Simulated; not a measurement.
# Where the states of liquid mixture of ethanol and H₂O at 300 K lie

Liquid mixture of ethanol and H₂O at 300 K. The cell, 222 atoms, is a snapshot of molecular dynamics with a classical force field. Calculated with the PBE functional (a plane-wave cutoff of 420 eV and the Γ point alone). The curves show what each element contributes.

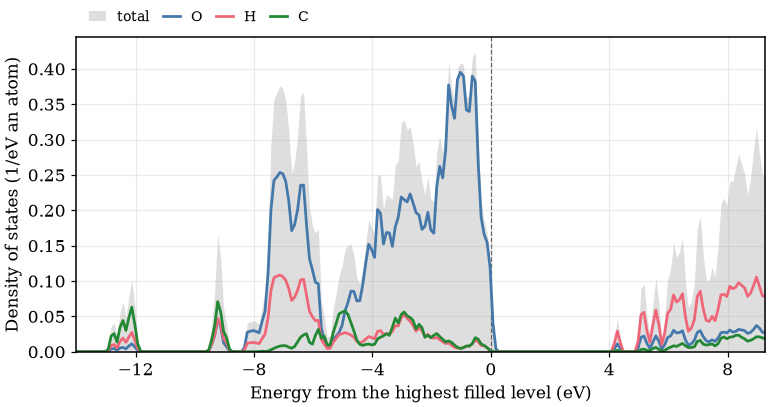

The gap between the highest filled and the lowest empty level is 4.3 eV. Only the Γ point was run; other k-points may narrow this a little. The uppermost 1.5 eV of filled states are almost all O p. In the first eV above the gap, H s has the largest share (about 60 %). The coloured curves come from projections on atomic orbitals, which miss part of the empty states. The lone peak at 4.3 eV is a single level: the Γ point catches only the bottom of that band, and more k-points would fill the empty stretch above it. PBE as a rule gives too small a gap. Another cell of the same composition would give somewhat different levels, above all at the edges of the gap, where single levels can stand apart from the rest.

Run time: 27 s on 4 threads of Intel Xeon Platinum 8488C (Sapphire Rapids), shared host (SCF and DOS, PBE+D3(BJ), H74C6O31, 222 atoms, k-mesh 1×1×1, cutoff 420 eV).
